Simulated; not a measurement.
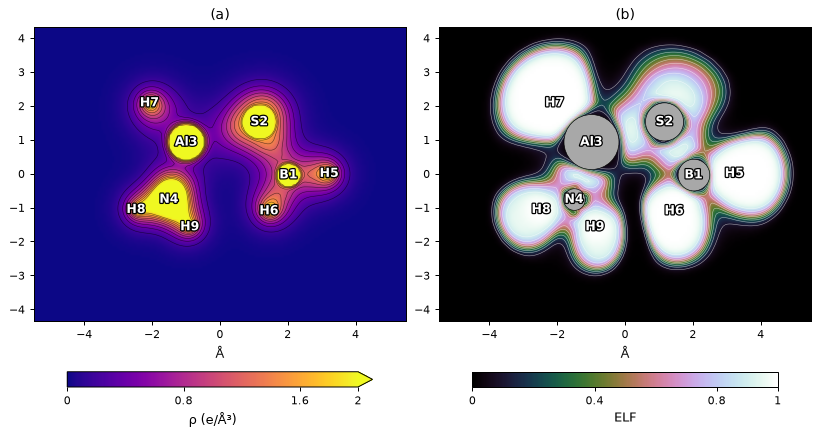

The picture shows: AlBH5NS (SMILES B[S][AlH][NH2]). (a) total electron density; (b) ELF on the molecular plane. Grey discs cover the atomic cores in the ELF map.

The calculation used an electronic-structure code, RKS B3LYP/def2-SVP.

Input file:

```
crystal:
  periodic: [false, false, false]
  atoms:
    - { symbol: B, position_ang: [-1.7977, 0.8161, 0.1461] }
    - { symbol: S, position_ang: [-1.3903, -0.8039, 0.8854] }
    - { symbol: Al, position_ang: [0.7948, -0.3421, 0.7178] }
    - { symbol: "N", position_ang: [1.8552, -0.7777, -0.8662] }
    - { symbol: H, position_ang: [-2.0097, 1.7924, 0.8144] }
    - { symbol: H, position_ang: [-1.9662, 0.9824, -1.0373] }
    - { symbol: H, position_ang: [1.6091, 0.3771, 1.9453] }
    - { symbol: H, position_ang: [1.6997, -1.7984, -1.0151] }
    - { symbol: H, position_ang: [1.2935, -0.2922, -1.6075] }
basis:
  gaussian: { orbitals: def2-SVP }
hamiltonian:
  xc: b3lyp
relax:
  f_tol: 0.015
  max_steps: 40
output:
  orbitals: {}
```

Run with:

```sh
dft run input.yaml --threads 1 --pin off --max-ram 2048MiB --backend cpu --events-out ev --progress --plain --runs-dir out
```

The fields are those of the relaxed geometry.

What does the map show?

Answer. Atoms in the plane: B, S, Al, N and H.
Al–N (1.77 Å): the density is about 0.84 e/Å³ at the midpoint; the ELF peaks at about 0.90 in the valence shell of N, 0.7 Å from its nucleus, and is about 0.60 at the midpoint.
B–S (1.79 Å): ρ at the midpoint is about 1.2 e/Å³; the ELF peaks at about 0.95 between the atoms, as expected for localised, covalent bonding.
Al–S (2.23 Å): ρ at the midpoint is about 0.63 e/Å³; the ELF peaks at about 0.95 between the atoms, as expected for a polar covalent bond.
N–H (1.02 Å): the density is about 2.8 e/Å³ at the midpoint; the ELF climbs to about 1 towards the hydrogen, as it does in any bond to H (an ordinary covalent bond to hydrogen).
B–H (1.20 Å): ρ at the midpoint is about 1.2 e/Å³; the ELF climbs to about 1 towards the hydrogen; an ordinary covalent bond to hydrogen.
The ELF also peaks beside S2, away from the bonds: lone-pair regions.

Timing: the B3LYP/def2-SVP relaxation behind this (9 atoms in its input) needed 2.2 min (wall time) on one thread of Arm Neoverse V2, with a peak memory of 0.17 GiB. The host was shared, and the program was a development build.
